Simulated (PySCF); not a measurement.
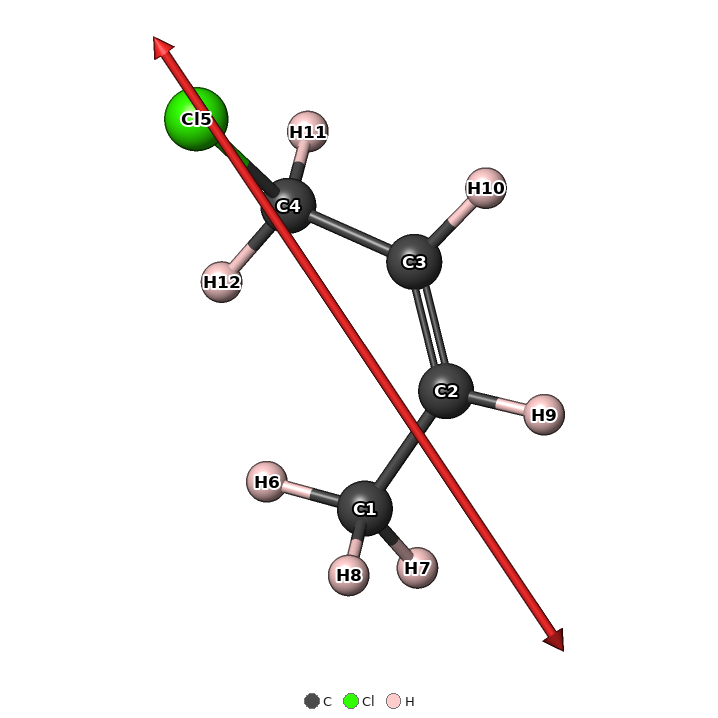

The double arrow shows the direction of the transition dipole to excited singlet state 2 (its length means nothing). The computed structure is the end point of a PBE0-D3(BJ)/def2-SVP optimisation. No frequency run is at hand to confirm it as a minimum. Level of theory: TDDFT PBE0/aug-cc-pVDZ, vertical, gas phase, core orbitals frozen in the response (PySCF 2.14.0).

### How is the transition polarised?

Close to the long direction C1···Cl5.

### Give its energy, strength and character.

6.47 eV (192 nm), oscillator strength 0.17, of mixed character, with the largest part HOMO → LUMO+1 (weight 0.43); transition dipole 2.66 D.

Time and hardware: the TDDFT PBE0/aug-cc-pVDZ run behind this (12 atoms in its input) took 36 s (wall time) on one thread (processor not recorded).
